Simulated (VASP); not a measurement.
**P: density, localisation and related maps**

```yaml
crystal:
  lattice:
    - [2.24530, 0.00000, 0.00000]
    - [0.00000, 2.24530, 0.00000]
    - [0.00000, 0.00000, 2.24530]
  atoms:
    - { symbol: P, position: [0.00000, 0.00000, 0.00000] }
```

Space group Pm-3m; a generated structure, not necessarily the stable one; changed on purpose from its base cell (volume × 0.800); computed pressure about 46 GPa in this cell.

Method: VASP 6.6.1, VASP Kohn-Sham DFT of a periodic cell, r2SCAN with D3(BJ), VASP PAW PBE potentials, recommended.

Core electrons are frozen (PAW), and the valence fields are smoothed inside the atomic spheres.

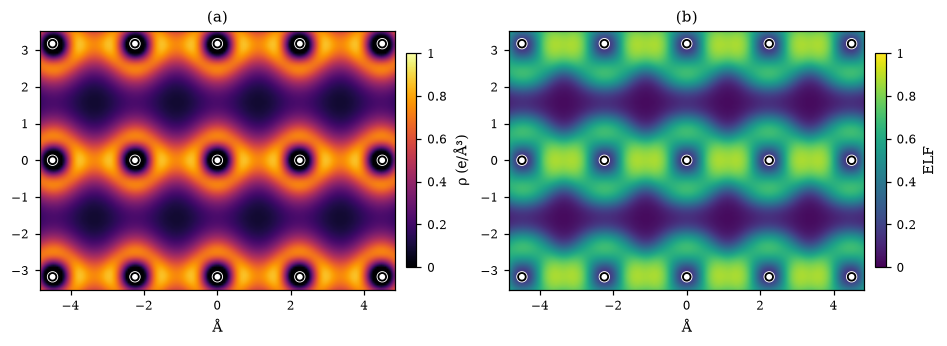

Figure 1. (a) valence charge density (pseudo); (b) electron localisation function on the (011) plane of the conventional cell. Circles mark the nuclei in the plane (P).

### What does the map show?

- The section cuts through P sites.
- P–P (2.25 Å): the density is about 0.74 e/Å³ at the midpoint; the ELF peaks at about 0.85 between the atoms.
- Between the atoms the lowest density in this plane is 0.09 e/Å³.

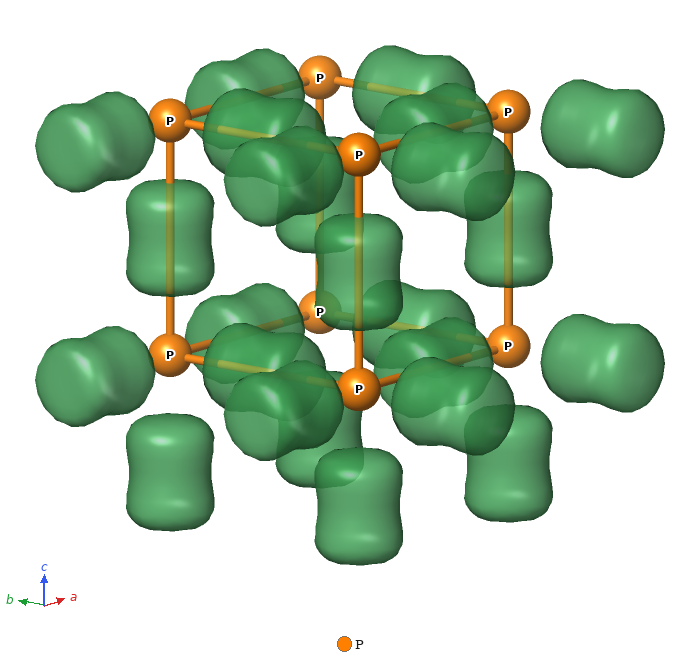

Figure 2. Isosurface of the electron localisation function at 0.75 (green), seen at an oblique angle. Only the valence region is drawn (cores and ρ < 0.01 e/Å³ removed). Sticks mark near contacts.

### Describe the localisation domains.

At this value the surface marks out three regions between bonded P–P atoms (shared pairs), counted in one cell of 1 atoms. Regions shared between cells count once.

The r2SCAN+D3(BJ) single point behind this took 60 s (wall time) on one MPI rank of AMD EPYC 7R13 (Zen 3). The command was `mpirun -np 1 vasp_std > vasp.out`. The host was shared with other jobs, which can slow a run.
